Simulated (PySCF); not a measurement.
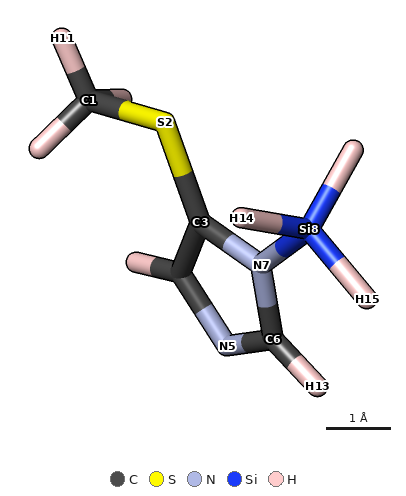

Fig. 1: The structure (stick view, seen at a tilt; atoms are numbered from 1 in the order of the input). Bond lengths as drawn: C–C 1.37 Å, C–H 1.07 to 1.09 Å, C–N 1.30 to 1.37 Å, C–S 1.75 to 1.82 Å, H–Si 1.46 Å and N–Si 1.75 Å.

## Run report: C4H8N2SSi, excited-state calculation

C4H8N2SSi, computed with TDA PBE0/6-31G*, vertical, gas phase, core orbitals frozen in the response (PySCF 2.14.0).

The geometry comes from this level: GFN2-xTB. It belongs to a series of runs on one base structure; here: PBE0/6-31G*; 1 states, TDA.

## The input
```
{"job": {"kind": "uv", "xc": "PBE0", "basis": "6-31G*", "nstates": 1, "ntriplets": 2, "tda": true}, "charge": 0, "multiplicity": 1}
C     -2.829861    -0.297528    -0.144954
S     -1.453238     0.645839     0.571235
C     -0.106177    -0.193983    -0.157535
C     -0.035042    -1.251105    -1.021224
N      1.274056    -1.521509    -1.286070
C      1.961751    -0.659494    -0.606995
N      1.182431     0.198205     0.118352
Si     1.674772     1.510082     1.172768
H     -2.803773    -0.209557    -1.226938
H     -2.754859    -1.336547     0.161609
H     -3.739930     0.145518     0.246897
H     -0.816636    -1.830683    -1.467667
H      3.030469    -0.601101    -0.594634
H      1.175400     1.199424     2.508742
H      3.130788     1.473664     1.085999
H      1.102251     2.737718     0.629003
```

The first line tells a small driver script what to run in PySCF; the rest is the geometry in Å.

Command:
```bash
OMP_NUM_THREADS=1 python <driver script> task.json out
```

## What the program printed
```
coarse grid: 14680 points
cycle   1  E = -953.8522100476  dE =  1.355e+00  |g| = 4.000e-01  |ddm| = 4.097e+00
cycle   2  E = -953.7921461933  dE =  6.006e-02  |g| = 6.483e-01  |ddm| = 1.135e+00
cycle   3  E = -953.8939930830  dE = -1.018e-01  |g| = 1.093e-01  |ddm| = 7.341e-01
cycle   4  E = -953.8964977725  dE = -2.505e-03  |g| = 4.446e-02  |ddm| = 1.392e-01
cycle   5  E = -953.8969096210  dE = -4.118e-04  |g| = 1.122e-02  |ddm| = 4.361e-02
cycle   6  E = -953.8969386047  dE = -2.898e-05  |g| = 2.878e-03  |ddm| = 1.410e-02
cycle   7  E = -953.8969404826  dE = -1.878e-06  |g| = 8.793e-04  |ddm| = 3.269e-03
final grid: 133464 points
cycle   8  E = -953.8110184624  dE = -2.427e-05  |g| = 9.911e-03  |ddm| = 2.693e-02
cycle   9  E = -953.8110020089  dE =  1.645e-05  |g| = 1.272e-02  |ddm| = 2.344e-02
cycle  10  E = -953.8110447055  dE = -4.270e-05  |g| = 8.692e-04  |ddm| = 1.398e-02
cycle  11  E = -953.8110448708  dE = -1.652e-07  |g| = 3.857e-04  |ddm| = 1.262e-03
cycle  12  E = -953.8110449050  dE = -3.423e-08  |g| = 1.060e-04  |ddm| = 4.273e-04
cycle  13  E = -953.8110449070  dE = -1.991e-09  |g| = 4.575e-05  |ddm| = 1.141e-04
cycle  14  E = -953.8110449075  dE = -4.866e-10  |g| = 1.007e-05  |ddm| = 5.709e-05
```

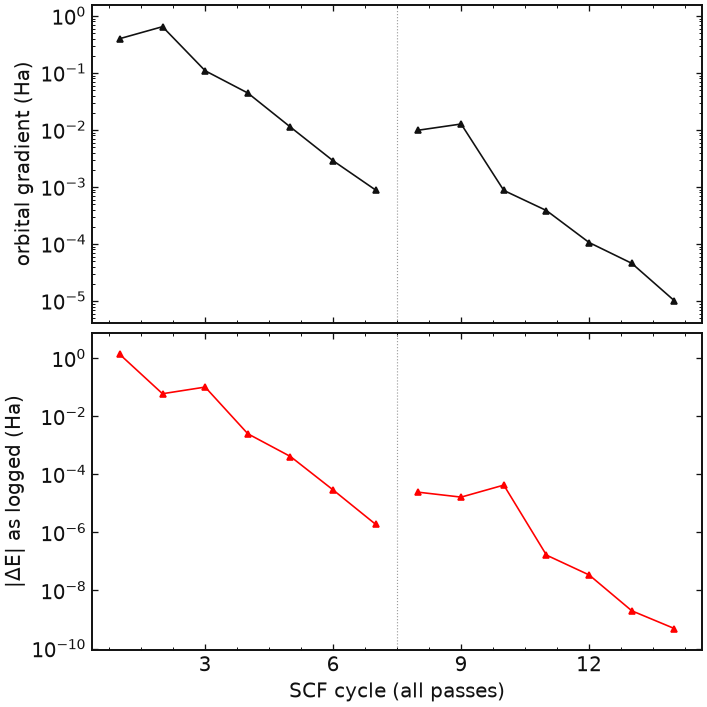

Fig. 2: Convergence of the self-consistent field: orbital gradient and size of the energy change against the SCF cycle. The dotted line marks the change from a coarse to the final integration grid. The first 7 cycles use a coarse grid, the final grid takes over at cycle 8, and the field converges after 14 cycles in all.

```
converged SCF energy = -953.8110449075

Static polarisability (au): isotropic 86.074, principal 53.635 93.991 110.597

Singlet excitations
state   eV       nm        f      main configurations
  1   4.4859    276.4   0.00007   H->L 0.93

Triplet excitations (Tamm-Dancoff, eV): 4.1270 4.2213
```

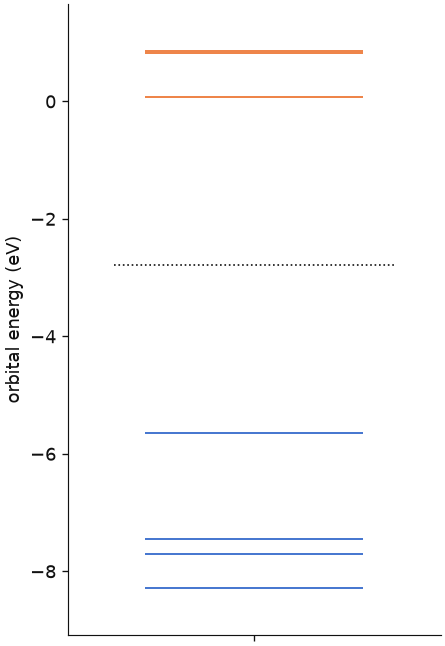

Fig. 3: Orbital energies near the frontier; the dotted line parts filled from empty levels, and levels within 0.02 eV of each other stand side by side. Highest filled −5.65 eV, lowest empty 0.07 eV, 5.72 eV apart.

## Results in brief

| quantity | value |
| --- | --- |
| outcome | converged |
| total energy | −953.811045 hartree |
| HOMO | −5.65 eV |
| LUMO | 0.07 eV |
| dipole moment | 2.45 D |
| mean polarisability | 86.07 a.u. |
| lowest singlet excitation | 4.49 eV |
| hardware | 1 CPU thread, shared host |
| wall time | 16 s |
| peak memory | 0.71 GiB |

Settings chosen away from the usual ones: PBE0/6-31G*; 1 states, TDA.

Hardware: one thread of Arm Neoverse V1. The machine was shared with other jobs.
